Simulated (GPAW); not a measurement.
# A GW chain in GPAW: SnI2 (1T monolayer), part 2 of 2

How does a plane-wave GW calculation on SnI2 (1T monolayer) run from the first input to the gap?

GPAW 26.7.0; LDA and many-body steps on it, plane waves. Known limits of the many-body steps: not at the basis limit; no spin-orbit coupling.

So far. Step 4 (Bands along the symmetry lines): The gap is 1.875 eV, +0.006 eV from the run before at this level. Step 5 (Empty states on the mesh, 9×9×1 mesh, 555 bands): On this mesh the gap is 1.868 eV.

## 6. Screening and self-energy, 9×9×1 mesh, 253 bands, screening to 60 eV

Now the one-shot GW correction: screening in the RPA, then the self-energy of the levels asked for.

This step: G0W0 on LDA, plane waves, PAW.

Contents of run.py:

```python
import json
import numpy as np
from gpaw.mpi import world
from gpaw.response.g0w0 import G0W0

gw = G0W0('full.gpw',
    filename='gw',
    kpts=[0, 2],
    bands=(12, 16),
    ecut=60,
    nbands=253,
    truncation='2D',
    integrate_gamma='sphere',
    q0_correction=True,
    frequencies={'type': 'nonlinear', 'domega0': 0.15, 'omega2': 15.0},
    eta=0.1,
    nblocksmax=True)
gw.calculate()
res = {mode: {k: v for k, v in r.items() if k != 'sigma_eskwn'}
       for mode, r in gw.all_results.items()}

if world.rank == 0:
    with open('result.json', 'w') as f:
        json.dump(res, f, default=lambda x: x.tolist())
```

Started as:

```sh
> mpirun -n 16 gpaw python run.py
```

Numbers of over 12 decimals in the logs are rounded to 6 here.

The program printed:

```text
Using integrator: PointIntegrator
NonLinearFrequencyDescriptor(from 0.000 to 79.704 eV, 167 points)
Nonperiodic BCs:  [False False  True]
Using integrator: PointIntegrator
NonLinearFrequencyDescriptor(from 0.000 to 79.704 eV, 167 points)
Nonperiodic BCs:  [False False  True]
Applying analytical 2D correction to W:
    Evaluating Gamma point contribution to W on a 15x15x1 grid
  ___  _ _ _
 |   || | | |
 | | || | | |
 |__ ||_____|
 |___|

BZ k-points: Symmetries present (total): 12

  [... matrices ...]
81 k-points: 9 x 9 x 1 Monkhorst-Pack grid
12 k-points in the irreducible part of the Brillouin zone
       k-points in crystal coordinates                weights
   0:     0.00000000    0.00000000    0.00000000          1/81
   1:     0.11111111    0.00000000    0.00000000          6/81
   2:     0.22222222   -0.11111111    0.00000000          6/81
   3:     0.22222222    0.00000000    0.00000000          6/81
   4:     0.33333333   -0.11111111    0.00000000         12/81
   5:     0.33333333    0.00000000    0.00000000          6/81
   6:     0.33333333    0.33333333    0.00000000          2/81
   7:     0.44444444   -0.22222222    0.00000000          6/81
   8:     0.44444444   -0.11111111    0.00000000         12/81
   9:     0.44444444    0.00000000    0.00000000          6/81
          ...
  11:     0.44444444    0.44444444    0.00000000          6/81

Distributing spins, k-points and bands (1 x 2 x 4) over 1 process
Number of blocks: 16

Quasi particle states:
k-points (IBZ indices): [0, 2]
Band range: (12, 16)
  [... matrices ...]
Computational parameters:
Plane wave cut-off: 60 eV
Number of bands: 253
Coulomb cutoff: 2D
Broadening: 0.1 eV

fxc modes: GW
Kernel: RPA
Using full-frequency real axis integration
Summing all q:

Calculating screened Coulomb potential
2D Coulomb truncation
NonLinearFrequencyDescriptor(from 0.000 to 79.704 eV, 167 points)
Removing empty qpoint cache files...

Calculating chi0 body with:
    Ground state adapter containing:
    Number of spins: 1
    Number of kpoints: 81
    Number of irreducible kpoints: 12
    Number of completely occupied states: 14
    Number of partially occupied states: 14
    Occupied states memory: 8.859375 M / cpu

    Linear response parametrization:
    q_c: [0.0, 0.0, 0.0]
    Number of frequency points: 167
    Planewave cutoff: 60.0
    Number of bands: 253
    Number of planewaves: 265
    Broadening (eta): 0.1
    comm.size: 16
    kncomm.size: 1
    blockcomm.size: 16

    Memory estimate of potentially large arrays:
        chi0_wGG: 11.184287 M / cpu
Integrating chi0 body.

Symmetries of q_c:
    Direct symmetries (Uq -> q): 12
    Indirect symmetries (TUq -> q): 0
In total 12 allowed symmetries.

  [... matrices ...]
12 groups of equivalent kpoints. 85.185185% reduction.

Integral kind: spectral function
Integrating chi0 head and wings.

Symmetries of q_c:
    Direct symmetries (Uq -> q): 12
    Indirect symmetries (TUq -> q): 0
In total 12 allowed symmetries.

  [... matrices ...]
12 groups of equivalent kpoints. 85.185185% reduction.

Integral kind: spectral function wings

Calculating chi0 body with:
    Ground state adapter containing:
    Number of spins: 1
    Number of kpoints: 81
    Number of irreducible kpoints: 12
    Number of completely occupied states: 14
    Number of partially occupied states: 14
    Occupied states memory: 8.859375 M / cpu

[... the further q-points ...]

Results:
f:      Occupation numbers
eps:     KS-eigenvalues [eV]
vxc:     KS vxc [eV]
exx:     Exact exchange [eV]
sigma:   Self-energies [eV]
dsigma:  Self-energy derivatives
Z:       Renormalization factors
qp:      QP-energies [eV]

k-point 0 (0): (0.000, 0.000, 0.000)                GW
band       f     eps     vxc     exx   sigma  dsigma       Z      qp
                                                                   GW
  12   1.000  -2.735 -15.016 -17.420   1.770  -0.353   0.739  -3.204
  13   1.000  -2.015 -14.618 -15.853   0.890  -0.323   0.756  -2.276
  14   0.000   0.306 -11.540  -7.501  -2.771  -0.277   0.783   1.298
  15   0.000   1.269 -12.690  -8.461  -2.868  -0.308   0.764   2.310

k-point 1 (2): (0.222, -0.111, 0.000)                GW
band       f     eps     vxc     exx   sigma  dsigma       Z      qp
                                                                   GW
  12   1.000  -2.938 -14.599 -17.083   1.808  -0.365   0.733  -3.433
  13   1.000  -1.563 -15.512 -16.759   0.955  -0.315   0.760  -1.785
  14   0.000   1.101 -12.490  -8.296  -2.836  -0.300   0.769   2.145
  15   0.000   1.274 -12.218  -8.119  -2.772  -0.298   0.770   2.296
```

The job ended after 4.7 min (16 MPI ranks of Arm Neoverse V2, shared host; peak memory 7.3 GiB).

Numbers from this step:

```
G0W0 gap on the points computed              : 3.083 eV
least direct G0W0 gap on the computed points : 3.574 eV
Z at the valence top                         : 0.7602
Z at the conduction bottom                   : 0.7828
starting gap on the mesh                     : 1.868 eV
k of the valence top                         : 0.2222, -0.1111, 0
k of the conduction bottom                   : 0, 0, 0
```

The gap on the mesh goes from 1.87 eV to 3.08 eV, a correction of +1.21 eV.

Limits: finite bands, cutoff and mesh; no spin-orbit coupling. v1 is the top filled band, c1 the lowest empty one. Levels before and after the correction, in eV, zero at the valence-band top of each column:

|  | conduction bottom | valence top |
| --- | --- | --- |
| Kohn-Sham | 1.87 | 0.00 |
| G0W0 | 3.08 | 0.00 |

|  | level | energy (eV) |
| --- | --- | --- |
| Kohn-Sham | Γ v2 | -1.172 |
| Kohn-Sham | Γ v1 | -0.453 |
| Kohn-Sham | Γ c1 | 1.868 |
| Kohn-Sham | Γ c2 | 2.832 |
| Kohn-Sham | (0.222 -0.111 0) v2 | -1.375 |
| Kohn-Sham | (0.222 -0.111 0) v1 | 0.000 |
| Kohn-Sham | (0.222 -0.111 0) c1 | 2.663 |
| Kohn-Sham | (0.222 -0.111 0) c2 | 2.837 |
| G0W0 | Γ v2 | -1.419 |
| G0W0 | Γ v1 | -0.491 |
| G0W0 | Γ c1 | 3.083 |
| G0W0 | Γ c2 | 4.094 |
| G0W0 | (0.222 -0.111 0) v2 | -1.648 |
| G0W0 | (0.222 -0.111 0) v1 | 0.000 |
| G0W0 | (0.222 -0.111 0) c1 | 3.930 |
| G0W0 | (0.222 -0.111 0) c2 | 4.081 |

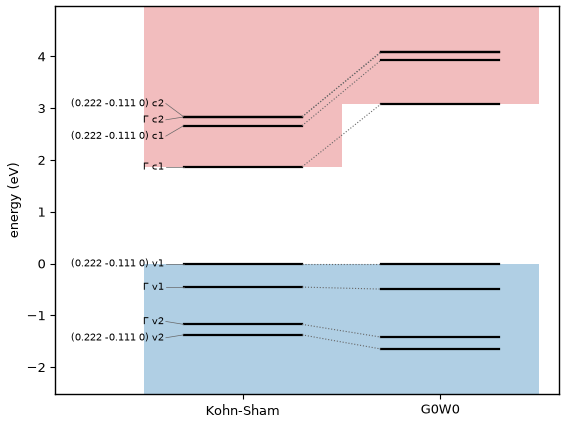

Levels before and after the correction. Shaded: valence and conduction bands.

## 7. Where the time went

Times are wall times on the hardware named with each run, good to a factor of about two.

| step | time | share | memory (GiB) |
| --- | --- | --- | --- |
| relaxation | 18 s | 4 % | 3.0 |
| ground state | 5.5 s | 1 % | 2.4 |
| bands along the symmetry lines | 8.1 s | 2 % | 3.1 |
| empty states on the mesh | 2.8 min | 35 % | 22 |
| screening and self-energy | 4.7 min | 59 % | 7.3 |

## 8. Results

| Quantity | Value |
| --- | --- |
| LDA gap | 1.87 eV, indirect |
| G0W0 gap on the mesh | 3.08 eV |
| GW settings | 9×9×1 mesh, 253 bands, screening to 60 eV, full frequency, Hilbert transform |
| known limits | not at the basis limit; no spin-orbit coupling |

**Reading.** G0W0 moves the gap on the mesh from 1.87 eV to 3.08 eV (+1.21 eV), with Z of 0.76 and 0.78 at the edges. Only 2 of the mesh's irreducible points were corrected, so a valley elsewhere could overtake. The dearest step here is «screening and self-energy». Bands and cutoff are finite, so the gap is not at the basis limit. The miss can reach some tenths of an eV and take either sign; the mesh is an error of its own. These stock PAW sets were not made for GW; the filled d or f shell of I lies in the frozen core, which bears on start and correction. In the G0W0 run levels were corrected at 2 k points alone, so a gap called «on the mesh» is the least over those, and an edge elsewhere would be missed. The many-body steps are scalar-relativistic: spin-orbit coupling is not in them.

[Paths, hosts, dates, memory and timing lines, banners, echoed tables and standing remarks are left out of the program output.]

[Logs are printed without paths, hosts, clocks, repeated set-up lines and the standing remarks that a program may print on its own settings, such as how far it seeks lower states.]

[Runs of the session that timed out or met a known fault of the program may be left out.]

[Hosts, paths, dates, database ids (printed as entryN), source tags and the programs' standing remarks are cut or masked in the printed files.]
